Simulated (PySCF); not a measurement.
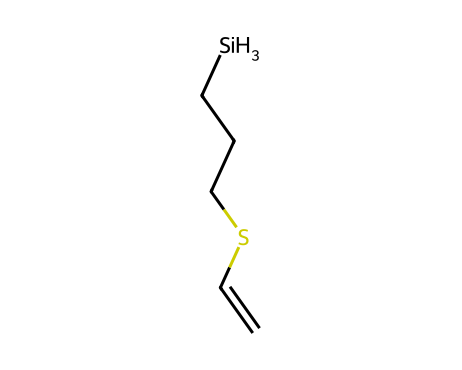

Computed geometry: GFN2-xTB optimisation. No frequency run is at hand to confirm it as a minimum. Method: B3LYP/def2-SVPD, gas phase (PySCF 2.14.0). Excitations: vertical, linear response.

**What is the mean static polarisability?**

113.6 bohr³.

**Estimate the HOMO energy (Kohn–Sham orbital).**

−6.02 eV.

**What is the lowest vertical singlet excitation?**

5.15 eV.

**Estimate the LUMO energy (Kohn–Sham orbital).**

−0.05 eV.

The geometry is semi-empirical. Around Si such bond lengths and angles can be off by a tenth of an ångström or more and by several degrees, and values that hang on the shape move with them.

The TDDFT B3LYP/def2-SVPD run behind this (19 atoms in its input) took 60 s of wall time on one thread of Arm Neoverse V2, with a peak memory of 0.97 GiB. The host was shared with other jobs.
